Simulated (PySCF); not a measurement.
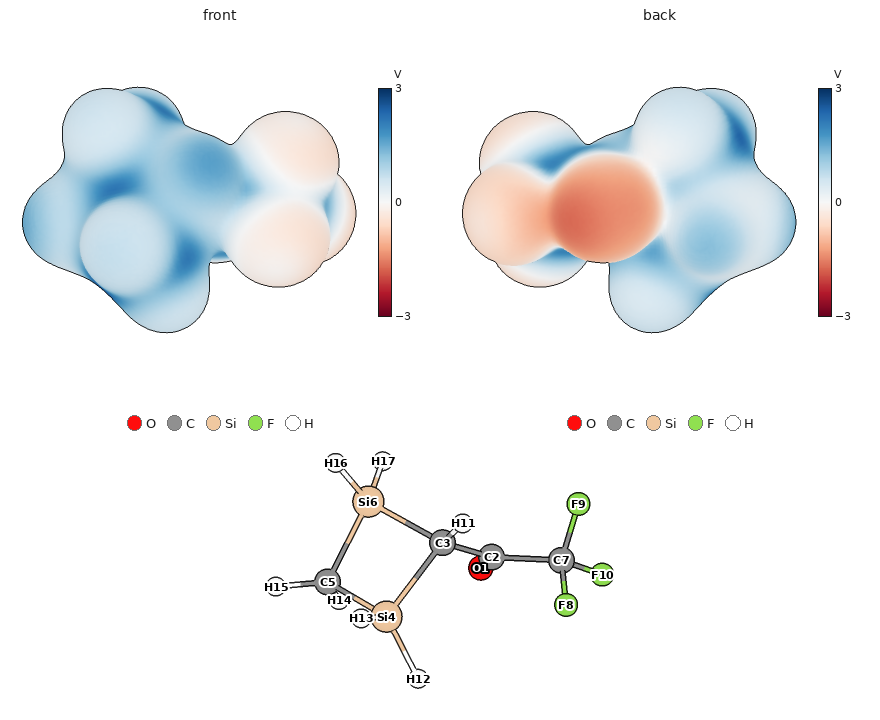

Figure. C₄H₇F₃OSi₂. The molecular electrostatic potential painted on the density surface at 0.004 e/bohr³, seen from the front and from behind; red is negative and blue positive. The bare structure is drawn below in the same view.

Geometry: PBE0-D3(BJ)/def2-SVP.

Theory: PySCF 2.14.0, PBE0/pcSseg-1, SCF density, gas phase, non-relativistic.

```yaml
atoms:
  - { symbol: O, position_ang: [-0.4175, -1.8926, 0.1962] }
  - { symbol: C, position_ang: [-0.9952, -0.8315, 0.1437] }
  - { symbol: C, position_ang: [-0.3585, 0.4930, 0.2565] }
  - { symbol: Si, position_ang: [0.8691, 0.7312, -1.2276] }
  - { symbol: C, position_ang: [2.3132, 0.0979, -0.1838] }
  - { symbol: Si, position_ang: [1.2339, 0.4169, 1.3404] }
  - { symbol: C, position_ang: [-2.5189, -0.8181, -0.1094] }
  - { symbol: F, position_ang: [-2.7818, -0.1429, -1.2336] }
  - { symbol: F, position_ang: [-3.1466, -0.1983, 0.8933] }
  - { symbol: F, position_ang: [-3.0086, -2.0369, -0.2245] }
  - { symbol: H, position_ang: [-1.0740, 1.3099, 0.4156] }
  - { symbol: H, position_ang: [0.4956, -0.0527, -2.4400] }
  - { symbol: H, position_ang: [0.9678, 2.1841, -1.5513] }
  - { symbol: H, position_ang: [2.4258, -0.9885, -0.3344] }
  - { symbol: H, position_ang: [3.2931, 0.5862, -0.2650] }
  - { symbol: H, position_ang: [1.4811, 1.7705, 1.9207] }
  - { symbol: H, position_ang: [1.2021, -0.6173, 2.4115] }
```

Where is the surface potential most negative and most positive?

Answer. The most negative region (about −1.7 V) lies over O1, the most positive (about +2.2 V) over Si4 and Si6. O1 is a likely acceptor of a hydrogen bond.

What dipole moment does the calculation give?

Answer. Its dipole moment is 3.16 D.

The PBE0/pcSseg-1 NMR shielding run behind this (17 atoms in its input) needed 98 s (wall time) on one thread of Arm Neoverse N1, with a peak memory of 0.99 GiB. The host was shared with other jobs.
